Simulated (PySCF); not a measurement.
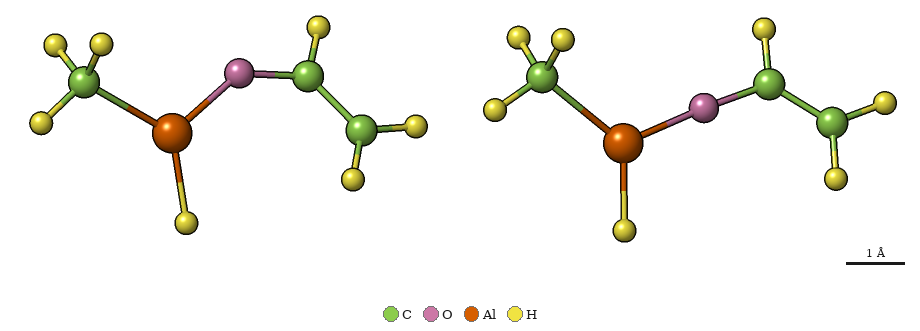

Two geometries of C₃H₇AlO, drawn at one scale. One is the start of a relaxation, the other its converged end. Style: ball-and-stick. Shown at a tilt.

All numbers below come from PBE0-D3(BJ)/def2-SVP geometry optimisation, gas phase in PySCF 2.14.0, density-fitted response routines. 

> Which one is relaxed?

The left one is the relaxed one. The start comes from GFN2-xTB. Its atoms were then displaced at random by about 0.01 Å. The largest move after the best rigid fit is that of the O atom, 0.61 Å. By element the largest moves are O 0.61 Å, H 0.48 Å, C 0.25 Å, Al 0.24 Å. Near-neighbour distances that change, for instance: Al–H 1.520 → 1.586 Å, C–C 1.287 → 1.337 Å, C–H 1.083 → 1.101 Å, Al–C 1.959 → 1.942 Å. Among the angles between lasting bonds that change: C–O–Al 176.6° → 140.2°, O–Al–C 122.8° → 115.5°, O–Al–H 111.1° → 118.3°. The energy falls by 5.34 kcal/mol in 12 geometry steps.

Run time: the PBE0-D3(BJ)/def2-SVP geometry optimisation behind this (12 atoms in its input) took 26 s on one thread of AMD EPYC 9R45, with a peak memory of 0.45 GiB. The host was shared, so the time is rough.
